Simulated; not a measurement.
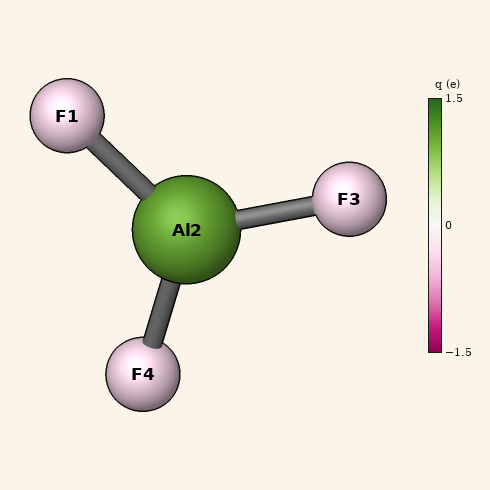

Atoms are coloured by their Mulliken charges. Computed geometry: PBE-D4/def2-SVP optimisation. No frequency run is at hand to confirm it as a minimum. Properties computed with RKS PBE-D4/def2-SVP.

Give the Mulliken charges atom by atom.

```csv
atom,value (e)
F1,−0.35
Al2,1.04
F3,−0.35
F4,−0.35
```

Mulliken values depend strongly on the basis set and can even reverse the polarity of a bond.

Timing: a run of the calculation behind this (4 atoms in its input) took 0.9 s of wall time on 4 threads of AMD EPYC 9R45. The host was shared, and the program was a development build.
